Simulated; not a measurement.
## Electronic structure of BHO2 in real space

The calculation's input:

```
crystal:
  periodic: [false, false, false]
  atoms:
    - {symbol: B, position_ang: [0.000000, 0.000000, -0.652011]}
    - {symbol: O, position_ang: [0.000000, 0.000000, 0.577857]}
    - {symbol: O, position_ang: [0.000000, 0.000000, 1.905594]}
    - {symbol: H, position_ang: [0.000000, 0.000000, -1.831439]}
basis:
  gaussian:
    orbitals: def2-TZVPD
hamiltonian:
  xc: pbe0
output:
  forces: true
  orbitals: {seedname: orbitals}
```

Launched as:

```sh
dft run input.yaml --threads 1 --pin off --max-ram 2610MiB --events-out events.jsonl --progress --plain --runs-dir runs
```

Geometry: BLYP-D3(BJ)/def2-SVP.

Level of theory: isolated molecule in a Gaussian basis; Kohn-Sham density functional theory, functional PBE0.

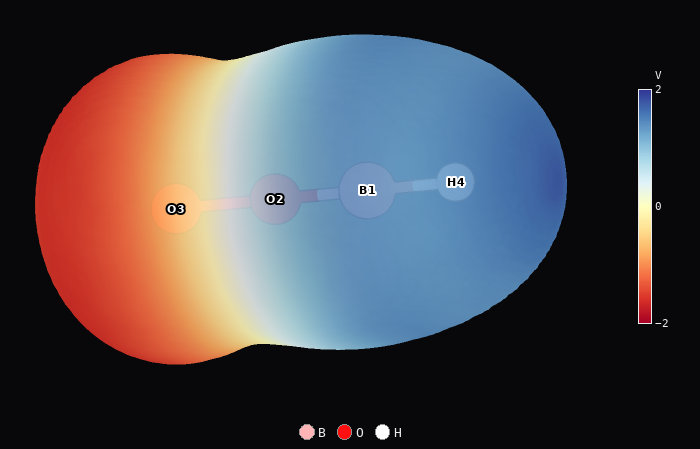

Figure 1. The molecular electrostatic potential painted on the density surface at 0.001 e/bohr³, seen at a tilt; the colour scale runs from red (negative) to blue (positive).

### Describe the electrostatic potential map.

The most negative region (about −1.6 V) lies over O3, the most positive (about +1.7 V) over H4. O3 is a likely acceptor of a hydrogen bond.

### How polar is the molecule by this calculation?

Its dipole moment is 4.77 D.

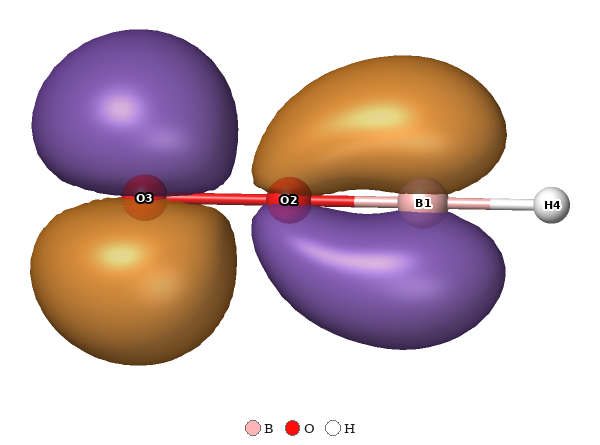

Figure 2. The HOMO at ±0.1 Å⁻³ᐟ² (orange and purple are the two phases), seen from one side.

### Where does this orbital lie, and at what energy?

By Hirshfeld shares it lies mainly on O3 (about 75 %), B1 (about 15 %) and O2 (about 10 %); largely a lone pair of O3. It is one of a degenerate set, so its orientation is arbitrary. Its energy is −7.16 eV.

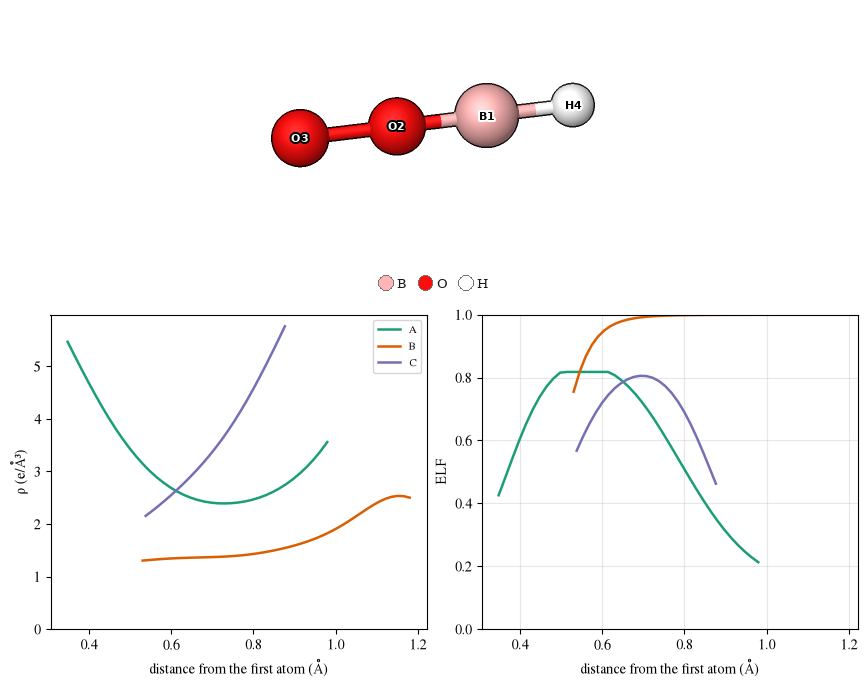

Figure 3. Total electron density and ELF along straight lines between neighbouring atoms. The curves leave out the atomic cores. The structure is drawn too.

### Which curve belongs to which contact (B–H, B–O and O–O)? The first atom named is at distance zero.

Curve A: O–O (1.33 Å): ρ at the midpoint is about 2.5 e/Å³; the ELF peaks at about 0.80 between the atoms: a shared electron pair. Curve B: B–H (1.18 Å): the density is about 1.3 e/Å³ at the midpoint; the ELF climbs to about 1 towards the hydrogen, as it does in any bond to H; an ordinary covalent bond to hydrogen. Curve C: B–O (1.23 Å): the density is about 2.7 e/Å³ at the midpoint; the ELF peaks at about 0.80 between the atoms: a polar covalent bond.

Run time: the run behind this (4 atoms in its input) needed 2 s on one thread of Arm Neoverse V1. The host was shared, and the program was a development build.
